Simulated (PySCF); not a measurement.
# C8H25NSi3: what the fields show

Input file:

```
{"job": {"kind": "nmr", "xc": "PBE0", "basis": "pcSseg-1"}, "charge": 0, "multiplicity": 1}
Si     0.508450     1.702338     0.744246
H      0.181047     1.709917     2.207196
C      2.358016     1.990601     0.586870
H      2.644522     2.943372     1.060426
H      2.686103     2.023331    -0.463156
H      2.909091     1.180255     1.088903
C     -0.460360     3.128338    -0.006202
H     -0.117713     3.400678    -1.014019
H     -0.345811     4.015350     0.637522
H     -1.532977     2.884666    -0.056578
N      0.034472     0.114343     0.149732
Si    -0.466789    -1.033655     1.403994
C     -0.671756    -2.788749     0.749698
C      0.835439    -1.144850     2.759316
C     -2.117554    -0.486178     2.120701
Si    -0.010913    -0.283037    -1.568384
C      0.534219     1.176950    -2.629319
C     -1.768426    -0.698229    -2.102735
C      1.156714    -1.700285    -1.981221
H      0.297008    -3.248188     0.503199
H     -1.330235    -2.875570    -0.125963
H     -1.122189    -3.386577     1.559048
H      1.814438    -1.411889     2.330184
H      0.557733    -1.931960     3.479172
H      0.951259    -0.204396     3.317417
H     -2.885074    -0.467718     1.330225
H     -2.459567    -1.171606     2.912626
H     -2.053108     0.524742     2.551641
H     -0.208178     1.987611    -2.641349
H      0.641449     0.813628    -3.664329
H      1.505642     1.598369    -2.330218
H     -2.428957     0.160273    -1.899546
H     -1.806912    -0.905552    -3.184393
H     -2.185578    -1.570780    -1.579404
H      1.205821    -1.836968    -3.073692
H      0.842741    -2.655820    -1.539468
H      2.173563    -1.476344    -1.621618
```

Run with:

```sh
OMP_NUM_THREADS=2 python probes_run.py task.json out
```

Geometry: PBE0-D3(BJ)/def2-SVP.

The calculation used PySCF, PBE0/pcSseg-1, SCF density, gas phase, non-relativistic.

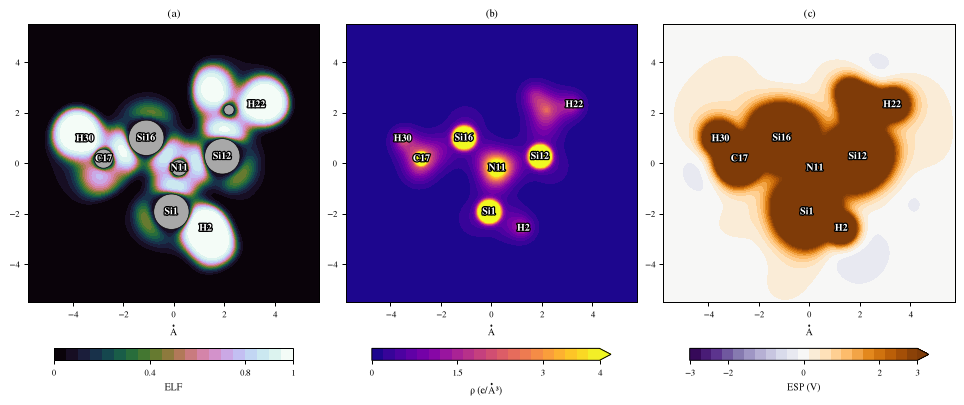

Figure 1. (a) electron localisation function; (b) total electron density; (c) electrostatic potential on the plane of atoms Si1, N11 and Si12. Grey discs cover the atomic cores in the ELF map.

### Describe what can be read from this map.

The plane passes through Si, H, N and C nuclei. Si–N (1.76 Å): ρ at the midpoint is about 0.99 e/Å³; the ELF peaks at about 0.90 between the atoms (a polar covalent bond). C–Si (1.89 Å): ρ is about 0.94 e/Å³ halfway; the ELF peaks at about 0.95 between the atoms (a shared electron pair). C–H (1.10 Å): ρ is about 1.9 e/Å³ halfway; the ELF climbs to about 1 towards the hydrogen, as it does in any bond to H; an ordinary covalent bond to hydrogen. Si–H (1.50 Å): the density is about 0.77 e/Å³ at the midpoint; the ELF climbs to about 1 towards the hydrogen. The potential has no marked negative region in this plane.

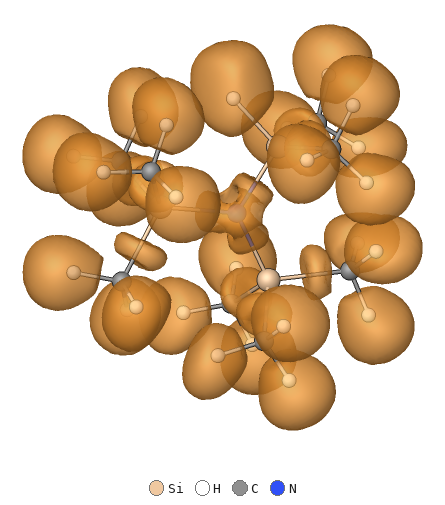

Figure 2. Isosurface of the ELF at 0.8 (orange), seen at a tilt. Core shells and regions of very low density are left out.

### Where are the electrons localised?

The surface consists of eight regions between bonded C–Si atoms (shared pairs), 25 regions around hydrogen nuclei and one region on N in which the atom's valence shell and bonds are merged.


 C–Si (1.88 Å): the ELF peaks at about 0.95 between the atoms, as expected for a shared electron pair.

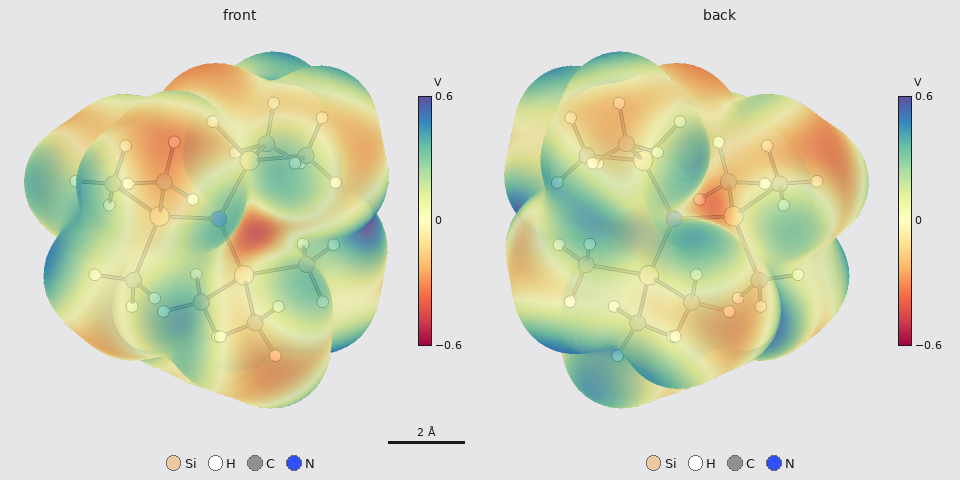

Figure 3. The molecular electrostatic potential painted on the density surface at 0.001 e/bohr³, seen from the front and from behind; the colour scale runs from red (negative) to blue (positive).

### Describe the electrostatic potential map.

The most negative region (about −0.3 V) lies over the C, H and N atoms, the most positive (about +0.5 V) over the H atoms.

### What dipole moment does the calculation give?

Its dipole moment is 0.48 D.

The PBE0/pcSseg-1 NMR shielding run behind this (37 atoms in its input) took 85 s of wall time on 2 threads of Intel Xeon 6975P-C, with a peak memory of 2.8 GiB. The host was shared with other jobs, which can slow a run.
